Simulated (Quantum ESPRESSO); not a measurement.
# Holding the magnetic moment of Fe

Fe in the cubic space group Im3̄m; a = 2.866 Å. The total spin moment was held at a series of values, calculated in Quantum ESPRESSO with the PBE functional (a plane-wave cutoff of 544 eV and 20 × 20 × 20 k-points). The second plot shows the slope dE/dM, which is the magnetic field needed to hold each moment (1 meV/μB is 17.3 T). Energies count from the state without a moment.

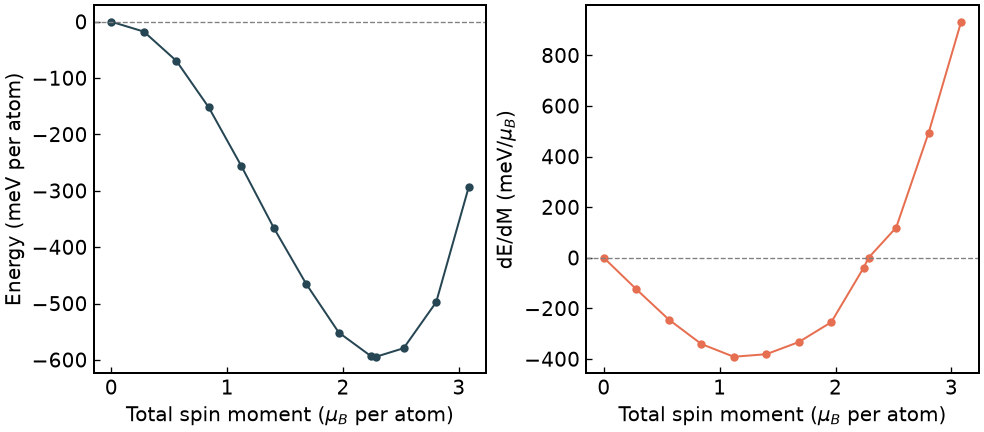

The energy falls as soon as a moment forms, so the state without spin is unstable, as by Stoner's criterion. A run with a free moment settles at 2.28 μB per atom, where the slope vanishes. The lowest point of the curve is 594 meV below the state without spin. Holding 3.08 μB would take about 16000 T, far more than any laboratory magnet gives. The real crystal is a ferromagnet.

Wall times in the study that this comes from, which may hold more runs than are used here (Quantum ESPRESSO's pw.x, SCF, PBE, spin-polarised, Fe, 1 atom, k-mesh 20×20×20, cutoff 544.2 eV): 13 runs, 7.6 to 12 s each, on 4 MPI ranks of Intel Xeon at 2.70GHz, shared host.

[This study's Quantum ESPRESSO runs used version 7.5.]
